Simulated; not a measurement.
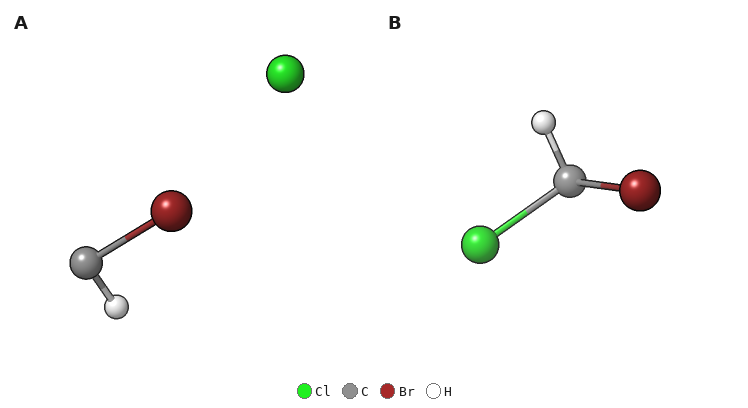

2 stationary structures of one formula. Charge −1, singlet. Geometries: PBE0-D4/def2-TZVPD. Electronic energies: PBE-D4/def2-TZVPPD, without zero-point energy. No frequency run is at hand to confirm each as a minimum.

Rank them by energy, lowest first.

B is lowest (C1); A lies 27.8 kcal/mol above it (C1).

Give E(B) − E(A) in kcal/mol at these levels too: PBE-D4/def2-TZVPPD; ωB97M-V/def2-TZVPPD; RHF-CCSD(T) (frozen core)/def2-TZVPPD; r2SCAN-D4/def2-TZVPPD; PBE0-D4/def2-TZVPPD; PBE0-D4/def2-TZVPD; B3LYP-D4/def2-TZVPPD.

```
                                level  E(B) − E(A) (kcal/mol)
                   PBE-D4/def2-TZVPPD                   −27.8
                  ωB97M-V/def2-TZVPPD                   −30.3
RHF-CCSD(T) (frozen core)/def2-TZVPPD                   −29.0
                r2SCAN-D4/def2-TZVPPD                   −29.4
                  PBE0-D4/def2-TZVPPD                   −31.5
                   PBE0-D4/def2-TZVPD                   −31.4
                 B3LYP-D4/def2-TZVPPD                   −27.2
```

Cost: 14 timed runs behind this (inputs of 4 atoms) needed 1.8 to 50 s of wall time each (median 4.4 s), on 2 threads of Arm Neoverse V1. For example: PBE-D4/def2-TZVPPD (2 runs), 1.8 to 2.8 s each; CCSD(T)/def2-TZVPPD (2 runs), 43 to 50 s each. This isn't a like-for-like benchmark. The hosts were shared, so the times are rough. The program was a development build.
